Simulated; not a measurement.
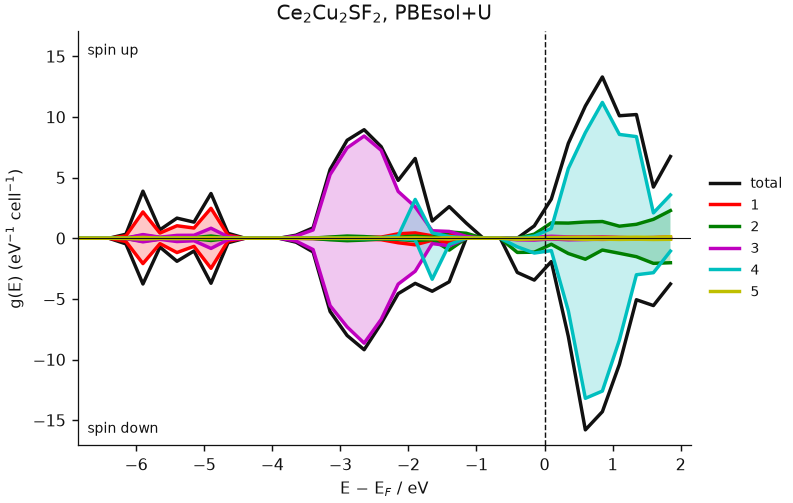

Density of states. Energies are counted from the Fermi level. The partial curves are projected on Löwdin-orthogonalised atomic shells. Spin-down states are drawn negative.

System: Ce₂Cu₂SF₂ (defect cell), 7 atoms in the cell.

Computed with an electronic-structure code: DFT with PBEsol, PAW plane waves, Ueff = 2.31 eV on Ce f; Ueff = 5.55 eV on Cu d, spin-polarised, 5×5×2 k mesh, 420 eV cutoff.

Question: Assign each number in the legend. The candidates: Ce 4f, Ce 5d, Cu 3d, F 2p, S 3p.

Answer: 1 is S 3p; 2 is Ce 5d; 3 is Cu 3d; 4 is Ce 4f; 5 is F 2p.

Question: Metal or insulator, and how many states lie at the Fermi level?

Answer: It is a metal. The density of states at the Fermi level isn't well fixed here: it changes fast, and within 0.3 eV it runs from 3.5 to 14 per eV and cell.

This magnetic state lies 3 meV an atom above the lowest one found. Some starting moments didn't survive the run.

The run behind this (7 atoms in its input) took 17 min (wall time) on one thread (processor not recorded). The program was a development build.
